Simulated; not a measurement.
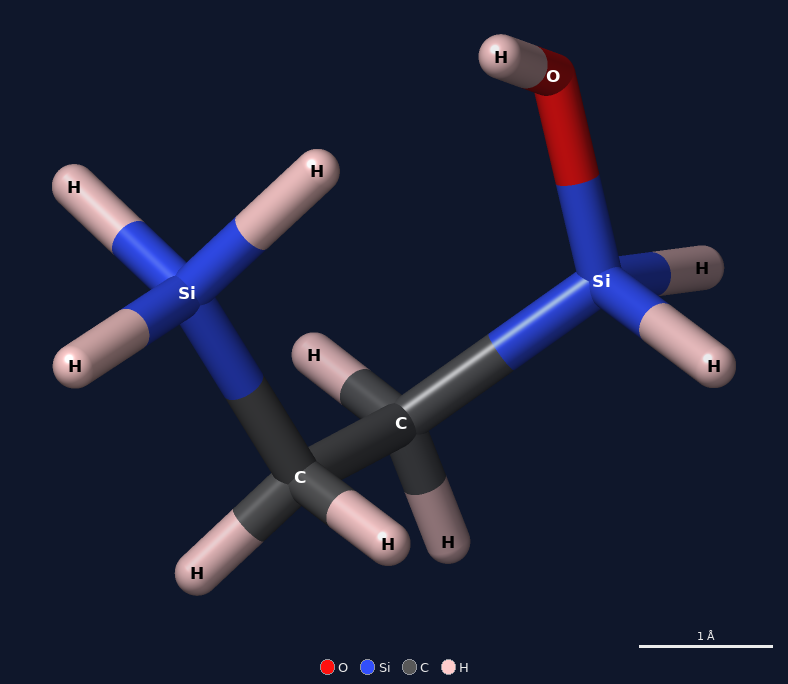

The structure as it stands in the input.

Input:

```yaml
crystal:
  periodic: [false, false, false]
  atoms:
    - {symbol: O, position_ang: [-1.575347, 1.267226, -1.187274]}
    - {symbol: Si, position_ang: [-0.754110, -0.073780, -1.685685]}
    - {symbol: C, position_ang: [-0.231314, -1.190407, -0.275048]}
    - {symbol: C, position_ang: [0.921254, -0.683710, 0.600640]}
    - {symbol: Si, position_ang: [0.561829, 0.840916, 1.636423]}
    - {symbol: H, position_ang: [-1.084123, 1.924487, -0.690656]}
    - {symbol: H, position_ang: [-1.694708, -0.801864, -2.572253]}
    - {symbol: H, position_ang: [0.468976, 0.310135, -2.452054]}
    - {symbol: H, position_ang: [0.045859, -2.148530, -0.734652]}
    - {symbol: H, position_ang: [-1.117746, -1.400160, 0.334961]}
    - {symbol: H, position_ang: [1.236836, -1.464404, 1.303072]}
    - {symbol: H, position_ang: [1.802557, -0.465963, -0.013869]}
    - {symbol: H, position_ang: [1.693626, 1.116063, 2.560637]}
    - {symbol: H, position_ang: [-0.685260, 0.667836, 2.427817]}
    - {symbol: H, position_ang: [0.389970, 2.051156, 0.777342]}
basis:
  gaussian: {orbitals: "6-31G*"}
magnetization: {spin_polarized: true, initial_magnetization: 0}
hamiltonian: {xc: {name: revPBE}}
md: {timestep: 0.5 fs, n_steps: 20, ensemble: nvt_nose_hoover, temperature: 500, initial_velocities: maxwell_boltzmann, seed: 637}
```

Command:

```sh
dft run in.yaml --threads 2 --pin off --events-out ev --progress --plain --max-ram 32768MiB --backend cpu
```

Result (its end):

```
mean field -20033.76923954 eV, -736.2274401766 hartree, gradient 1.9e-5 eV, S^2 0.000000; 1 other end points of the search recorded, 0 dependent functions left out
the calculation of the forces begins
reference -20033.76928942 eV, -736.2274420097 hartree; 29, 29 occupied and 74, 74 virtual orbitals, 1329 factors
md step    20: t =    10.00 fs  T =   220.1 K  F+E_penalty+E_count = -20033.76923954 eV  E_kin = 0.369825 eV  conserved = -20033.40068911 eV  (33 SCF iters)
Total energy: -20033.76928942 eV, -736.2274420097 hartree
Atom 0 at    -1.622574     1.322185    -1.184688 Å, force    -0.548406    -2.514645    -1.816733 eV/Å
Atom 1 at    -0.739208    -0.113771    -1.730078 Å, force    -1.012892     1.372001     0.409921 eV/Å
Atom 2 at    -0.256375    -1.163878    -0.225612 Å, force    -0.717383    -2.272525    -0.726363 eV/Å
Atom 3 at     0.906887    -0.626039     0.566852 Å, force     0.405703    -1.221463     1.304895 eV/Å
Atom 4 at     0.581386     0.820007     1.658224 Å, force    -0.134718     2.470187     0.688857 eV/Å
Atom 5 at    -1.055706     1.833409    -0.633923 Å, force     1.159032     1.226299     1.119530 eV/Å
Atom 6 at    -1.657050    -0.955792    -2.617528 Å, force     0.274944     0.489320     0.179013 eV/Å
Atom 7 at     0.528382     0.374476    -2.453046 Å, force    -0.367094    -0.407531     0.140364 eV/Å
Atom 8 at     0.169574    -2.141841    -0.668620 Å, force    -0.819973     0.756521     0.219536 eV/Å
Atom 9 at    -1.153507    -1.510410     0.431275 Å, force     1.148697     0.737005    -0.942730 eV/Å
Atom 10 at     1.168480    -1.423950     1.327868 Å, force     0.073221     0.439291    -0.322824 eV/Å
Atom 11 at     1.796131    -0.552589    -0.055846 Å, force     0.436135     0.343123    -0.270876 eV/Å
Atom 12 at     1.741459     1.090968     2.592782 Å, force    -0.179998    -0.326202     0.077922 eV/Å
Atom 13 at    -0.731619     0.631730     2.420562 Å, force     0.459713    -0.011632    -0.182221 eV/Å
Atom 14 at     0.509132     2.263946     0.998779 Å, force    -0.176981    -1.079749     0.121709 eV/Å
Dipole moment:     0.361953    -0.388727     0.105366 e Å
```

The calculation finished and met its thresholds.

The run behind this (15 atoms in its input) took 81 s (wall time) on 2 threads of AMD EPYC 7R13. The host was shared with other jobs. The program was a development build.
